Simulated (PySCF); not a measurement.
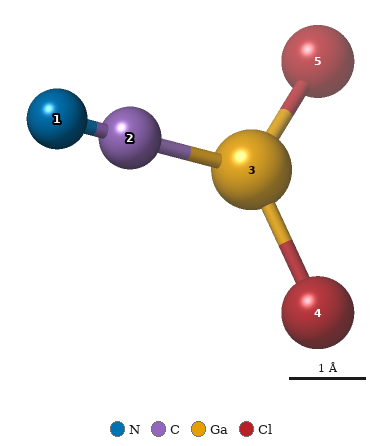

*The input geometry (ball-and-stick view, seen at a tilt; atoms are numbered from 1 in the order of the input). Sticks mark near contacts.*

Bond lengths as drawn: Cl–Ga 2.11 Å, C–Ga 1.92 Å and C–N 1.15 Å.

**Single-point calculation, with input and output: CCl2GaN (charge +1)**

- system: CCl2GaN, charge +1, multiplicity 2
- method: MP2/def2-SVP, UHF (PySCF 2.14.0)

The geometry is that of the parent species in another charge or spin state. The geometry comes from this level: PBE0-D4/def2-TZVP.

## Input (calc.py)
```python
from pyscf import gto, mp

mol = gto.M(
    atom=[
    ('N', (0.909600, -1.318100, 1.914000)),
    ('C', (0.493500, -0.715000, 1.025200)),
    ('Ga', (-0.199400, 0.288700, -0.455700)),
    ('Cl', (-1.735500, -0.526200, -1.643200)),
    ('Cl', (0.581700, 2.197000, -0.881800)),
],
    max_memory=40,
    verbose=3,
    charge=1,
    basis='def2-svp',
    spin=1,
)

hf = mol.UHF()
hf.direct_scf_tol = 1e-13
hf.conv_tol = 1e-08
hf.max_cycle = 60
hf.kernel()

pt = mp.MP2(hf, frozen=21).run()
e_final = pt.e_tot
print('E = %.10f Eh' % e_final)
```

Hardware: 1 thread of Arm Neoverse V1, 24 GiB of memory available, shared host.

Run as:
```bash
OMP_NUM_THREADS=1 python calc.py
```

## What the program printed
```
WARN: HOMO -0.380212298992846 >= LUMO -0.380212298992846

converged SCF energy = -2933.59396535327  <S^2> = 0.94536035  2S+1 = 2.1866507
E(UMP2) = -2934.35773641203  E_corr = -0.76377105875614
E(SCS-UMP2) = -2934.31195209683  E_corr = -0.717986743552888
E = -2934.3577364120 Eh
```

## Key numbers

```tsv
quantity	value
outcome	converged
total energy	−2934.357736 hartree
SCF energy	−2933.593965 hartree
correlation energy	−0.763771 hartree
basis functions	96
⟨S²⟩	0.945
wall time	34 s
peak memory	0.24 GiB
```

The record of the run, not the program, notes: dipole of an ion depends on the origin; spin contamination. ⟨S²⟩ is 0.95 against 0.75 for a pure state: the solution is spin-contaminated.
